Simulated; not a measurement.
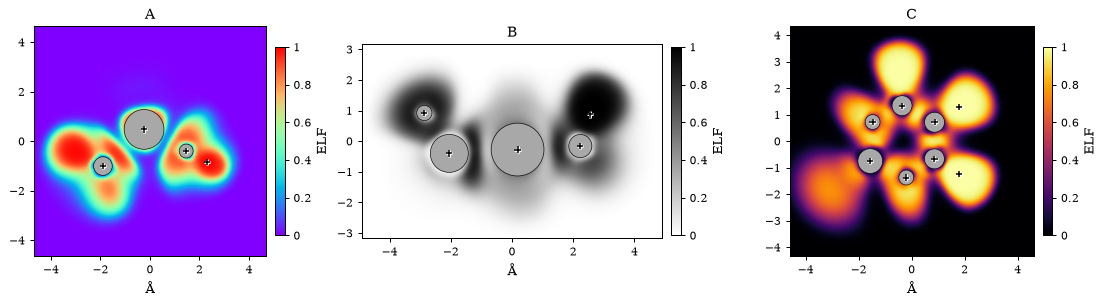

The electron localisation function of 3 systems, each on a plane through atoms (crosses mark nuclei in the plane; grey discs cover the cores).

All numbers below come from RKS PBE0-D4/def2-TZVPP.

System 1: C₃H₃BCl₂O₂, the plane of atoms C5, C6 and H10. Geometry: PBE0-D4/def2-TZVP.

| atom | x (Å) | y (Å) | z (Å) |
| --- | --- | --- | --- |
| Cl | -1.0027 | -1.5725 | 1.9638 |
| B | 0.4251 | -0.7518 | 1.1816 |
| Cl | 2.0081 | -1.0277 | 2.0065 |
| O | 0.1473 | 0.7264 | 1.1598 |
| C | -0.3148 | 1.3029 | 0.1234 |
| C | -0.4572 | 0.6803 | -1.1026 |
| C | 0.0486 | -0.6016 | -1.2110 |
| O | 0.5262 | -1.2586 | -0.2311 |
| H | -0.5661 | 2.3537 | 0.2606 |
| H | -0.8453 | 1.2071 | -1.9600 |
| H | 0.0962 | -1.1153 | -2.1703 |

System 2: CH₃AuF₃P, the plane of atoms Au2, P3 and F4. Geometry: PBE0-D4/def2-TZVP; core potentials replace the inner electrons of Au.

```xyz
9

C    -0.2230   -1.7989    1.3366
Au   -0.0199   -0.1586    0.1180
P     0.2013    1.6247   -1.2073
F    -0.6167    1.6744   -2.5237
F     1.6056    1.9526   -1.7777
F    -0.1646    3.0198   -0.6375
H     0.7569   -2.2097    1.5920
H    -0.8042   -2.5777    0.8368
H    -0.7353   -1.5266    2.2627
```

System 3: C₃H₁₀HfO (SMILES [CH3][Hf]([CH3])([CH3])[OH]), the plane of atoms C3, Hf2 and O5. Geometry: PBE0-D4/def2-TZVP; core potentials replace the inner electrons of Hf.

```yaml
atoms:
  - { symbol: C, position_ang: [-1.8848, -0.6981, 0.6501] }
  - { symbol: Hf, position_ang: [0.0249, 0.3585, 0.2165] }
  - { symbol: C, position_ang: [1.6978, -1.0129, 0.7380] }
  - { symbol: C, position_ang: [0.1137, 0.7323, -1.9752] }
  - { symbol: O, position_ang: [0.1455, 1.9949, 1.1973] }
  - { symbol: H, position_ang: [-2.2335, -0.5824, 1.6821] }
  - { symbol: H, position_ang: [-1.7690, -1.7749, 0.4649] }
  - { symbol: H, position_ang: [-2.6916, -0.3462, -0.0060] }
  - { symbol: H, position_ang: [1.8377, -1.7551, -0.0599] }
  - { symbol: H, position_ang: [2.6581, -0.5046, 0.8790] }
  - { symbol: H, position_ang: [1.4881, -1.5704, 1.6599] }
  - { symbol: H, position_ang: [1.1486, 0.8565, -2.3194] }
  - { symbol: H, position_ang: [-0.4420, 1.6208, -2.2950] }
  - { symbol: H, position_ang: [-0.3041, -0.1254, -2.5201] }
  - { symbol: H, position_ang: [0.2106, 2.8069, 1.6878] }
```

Q: Match each panel to its system.

A: Panel A is system 3, C₃H₁₀HfO: the plane holds Hf, C, O and H. Hf–O (1.91 Å): the ELF peaks at about 0.80 in the valence shell of O, 0.5 Å from its nucleus, and drops to about 0.20 between the two atoms. Panel B is system 2, CH₃AuF₃P: the plane holds C, Au, P, F and H. P–F (1.55 Å): the ELF peaks at about 0.85 between the atoms; a shared but strongly polarised pair. Panel C is system 1, C₃H₃BCl₂O₂: the plane holds B, O, C and H. C–O (1.27 Å): the ELF peaks at about 0.85 between the atoms: a short, strongly polar bond.

Time and hardware: 3 timed runs behind this (PBE0-D4/def2-TZVPP single point; inputs of 9 to 15 atoms) needed 4.3 to 8.5 s of wall time each, on 4 threads of Arm Neoverse V1. Launch command: `dft run in.yaml --threads 4 --pin off --events-out ev --progress --plain --max-ram 11315MiB`. The hosts were shared, so the times are rough. The program was a development build.
